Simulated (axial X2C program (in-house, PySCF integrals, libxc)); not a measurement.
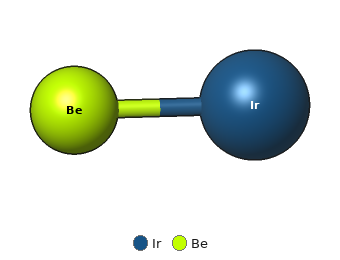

Figure 1. The molecule at the reference distance of 1.917 Å.

Relativistic diatomic calculation for IrBe

- system: IrBe, single determinant with M_S = 1/2 and |Λ| = 2.
- method: HF, spin-free X2C-1e, Ir dyall-cv3z, Be dyall-cv3z (cores contracted) (axial X2C program (in-house, PySCF integrals, libxc))

### Input
```
{"zs": [77, 4], "q": 0, "bas": ["dyall-cv3z", "dyall-cv3z"], "levels": ["PBE0", "HF", "B97-3"], "cc": true, "r0": 2.24, "thr": -2.0, "nmax": 90, "npts": 10, "nst": 2, "ntry": 6}
```

The line is the task of a batch: nuclear charges, charge, bases, the levels to run, a first guess of the distance and further settings. This report covers HF without spin-orbit coupling. The log is that of the reference distance 1.917 Å.

The run was one of a batch that the task file lists, launched with:
```bash
python <driver script> task.json out
```

### Log
```
spin-free X2C-1e  HF
basis functions 232  fitting functions 1130  grid points 5076
iter        total energy     max residual
   1     -17838.709060567     1.09e+00
   2     -17838.750588020     1.87e-02
   3     -17838.753412854     1.78e-01
   4     -17838.757374005     5.41e-02
   5     -17838.759022085     1.81e-02
   6     -17838.760694783     6.65e-02
   7     -17838.761847106     5.71e-02
   8     -17838.763047134     5.83e-03
   9     -17838.763458936     1.78e-02
  10     -17838.763664495     1.37e-02
  11     -17838.763717550     2.39e-03
  12     -17838.763739613     3.14e-03
  13     -17838.763752147     3.87e-03
  14     -17838.763760862     1.36e-03
  15     -17838.763766606     7.16e-04
  16     -17838.763770367     1.55e-03
  17     -17838.763771680     7.63e-04
  18     -17838.763771938     1.11e-04
  19     -17838.763771983     9.40e-05
  20     -17838.763771995     6.76e-05
  21     -17838.763771999     7.54e-06
  22     -17838.763772000     1.04e-05
  23     -17838.763772000     7.36e-06
  24     -17838.763772000     1.28e-06
converged
one-electron -24644.72981998  Coulomb 7071.41173705  exact exchange -350.46737971  xc functional 0.00000000  nuclear repulsion 85.02169064
correlated 11  virtual 269  natural virtual 90  E(MP2) -0.347364062  MP2 remainder -0.015347371
iter   CCSD correlation   residual
   1     -0.301338337   1.68e-01
   2     -0.311791981   7.76e-02
   3     -0.315525178   4.12e-02
   4     -0.316200674   2.78e-02
   5     -0.317581612   2.16e-02
   6     -0.318541037   1.39e-02
   7     -0.318894227   7.37e-03
   8     -0.319069853   3.22e-03
   9     -0.319050942   1.55e-03
  10     -0.319086955   6.50e-04
  11     -0.319072148   3.36e-04
  12     -0.319079338   1.69e-04
  13     -0.319079496   8.00e-05
  14     -0.319080470   3.70e-05
  15     -0.319080921   1.73e-05
  16     -0.319080903   9.48e-06
(T) -0.020331386139027907  T1 0.0957  D1 0.2897  max T2 0.051
```

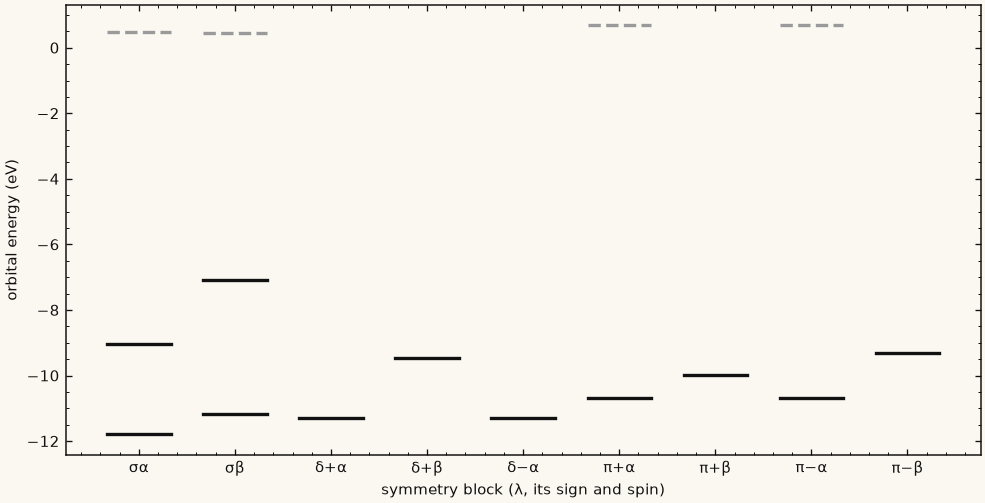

Figure 2. Orbital energies near the frontier at 1.92 Å, filled (solid) and empty (dashed); a label such as π−α means λ = −1 and α spin. The highest filled orbital (σβ; 45 % Be p, 24 % Be s) lies at −7.08 eV, the lowest empty one (σβ; 41 % Ir s, 27 % Ir p) at 0.44 eV.

### Outcome

- outcome: not converged in a step after the SCF shown
- largest ⟨S²⟩ along the curve: 1.74
- hardware: 1 thread of AMD EPYC (Zen 3), 24 GiB of memory available, shared host
- wall time: 6.9 s
- peak memory: 0.75 GiB

### What went wrong

The SCF whose log is shown converged, but a later step did not. The run therefore gave no full result. Hartree–Fock lacks correlation, so it usually binds too weakly. ⟨S²⟩ reaches 1.74 where a pure state of this multiplicity has 0.75, so the determinant is spin-contaminated.
